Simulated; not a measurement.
**Atomic calculation for Se⁺**

- system: the Se⁺ ion in the configuration [Ar] 3d10 4s2 4p3 (high spin).
- method: non-relativistic Kohn-Sham, PBE, spin-polarised, spherical densities, point nucleus (the in-house radial solver)

## The input
```
Z 34
configuration [Ar] 3d10 4s2 4p3
relativity non-relativistic
functional pbe,pbe
spin polarised
nucleus point
```

Energies in input and log are in hartree, lengths in bohr.

## Log
```
1s      1   1.0000        -452.44299949
2s      1   1.0000         -57.77360653
2p      1   3.0000         -51.91764068
3s      1   1.0000          -7.95494172
3p      1   3.0000          -5.94155645
3d      1   5.0000          -2.38108144
4s      1   1.0000          -1.00094234
4p      1   3.0000          -0.60326948
1s      2   1.0000        -452.43694441
2s      2   1.0000         -57.77065290
2p      2   3.0000         -51.91204947
3s      2   1.0000          -7.94681778
3p      2   3.0000          -5.93226989
3d      2   5.0000          -2.36836594
4s      2   1.0000          -0.89781892
4p      2   0.0000          -0.50031050
Etot -2400.832414677921
Ekin 2399.41012983046
Encl -5729.771267095132
Eh 1016.0393568191604
Exc -86.51063423240868
err 4.968270480554625e-09
it 15
```

## Slater integrals of the outer shells (hartree)

```
 integral   value
F0(4p,4p)  0.4289
F2(4p,4p)  0.2252
F0(4p,4s)  0.4630
G1(4p,4s)  0.3082
F0(4p,3d)  0.5588
F2(4p,3d)  0.1107
G1(4p,3d)  0.0377
G3(4p,3d)  0.0341
```

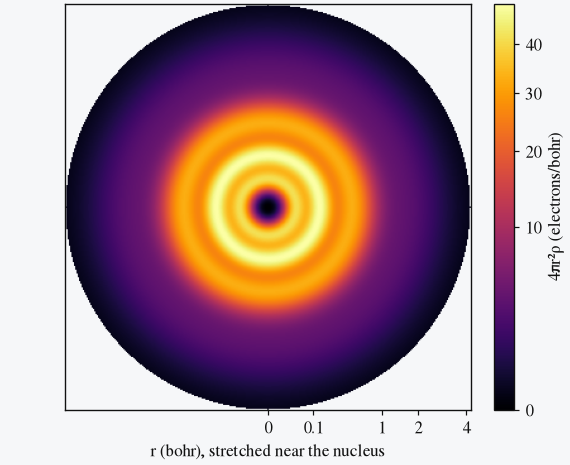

The radial density 4πr²ρ as a disc about the nucleus, with the radius drawn as r to the power 0.4. There are 3 maxima, at r = 0.0321, 0.141 and 0.475 bohr, parted by minima at 0.0659 and 0.301 bohr, inside which lie 2.1 and 11.0 electrons. The configuration has 4 principal shells, so not every shell has a maximum of its own.

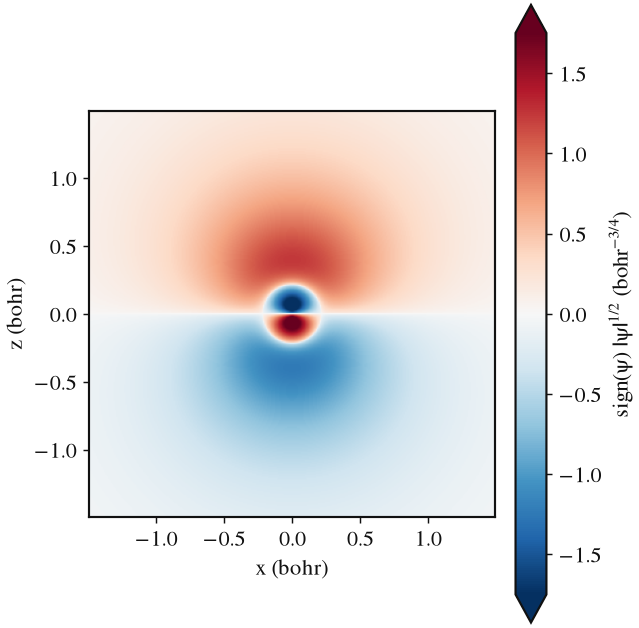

The 3p(z) orbital of up spin. In the xz plane through the nucleus, the colour gives the signed square root of ψ. The radial function comes from the spherical calculation and is multiplied by a real spherical harmonic; the overall sign is chosen so that the largest lobe of P(r) is positive. It has the nodal plane xy and 1 radial node, at r = 0.217 bohr. The outermost maximum of P² lies at 0.504 bohr, ⟨r⟩ = 0.594 bohr, 90 % of the charge lies within 0.909 bohr, and the eigenvalue is −161.7 eV, with 3 electrons in the shell for this spin.

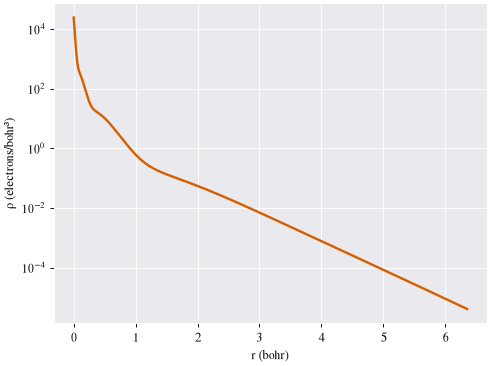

The electron density ρ(r) on a logarithmic scale. The density falls from 25000 electrons/bohr³ at the inner end (r = 0.0015 bohr) to 0.001 at r = 3.88 bohr, a common measure of the size of an atom or ion. At the nucleus d ln ρ/dr is −68 per bohr, near the cusp value −2Z = −68. The steps in the slope mark the shells; the radial density has its minima at 0.066 and 0.30 bohr.

## Key numbers

- outcome: converged
- total energy: −2400.8324 hartree
- kinetic energy: 2399.4101 hartree
- electron–nucleus energy: −5729.7713 hartree
- Hartree energy: 1016.0394 hartree
- exchange–correlation energy: −86.510634 hartree
- radius at density 0.001 e/bohr³: 3.88 bohr
- SCF iterations: 15
- hardware: 1 CPU thread, shared host

Time and hardware: the run behind this needed 0.28 s of wall time on one thread (processor not recorded).
